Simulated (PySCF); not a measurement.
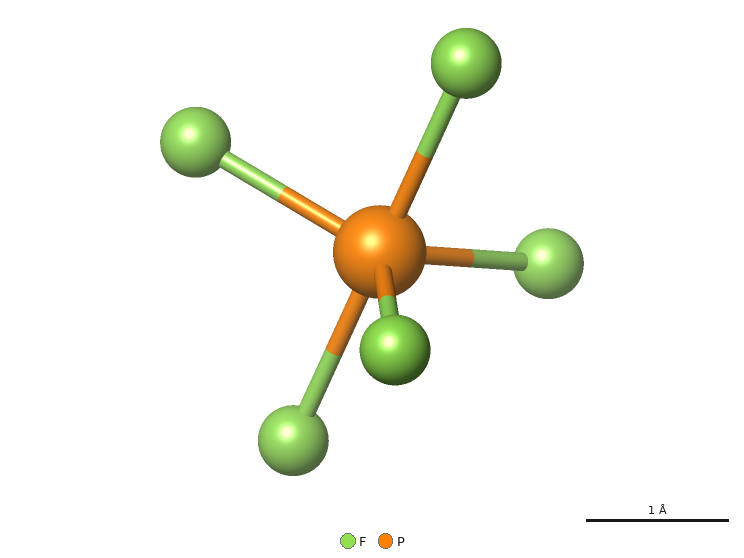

Figure drawn from computed geometries.

Ball-and-stick drawing of a structure.

Description:

Formula PF₅. As SMILES it reads `FP(F)(F)(F)F`. It has no ring. This geometry has D3h symmetry. Coordination: 1 P trigonal bipyramidal.

The PBE0-D3(BJ)/def2-SVP geometry optimisation behind this (6 atoms in its input) took 42 s (wall time) on one thread of Intel Xeon Platinum 8259CL, with a peak memory of 0.38 GiB. The host was shared with other jobs, which can slow a run.
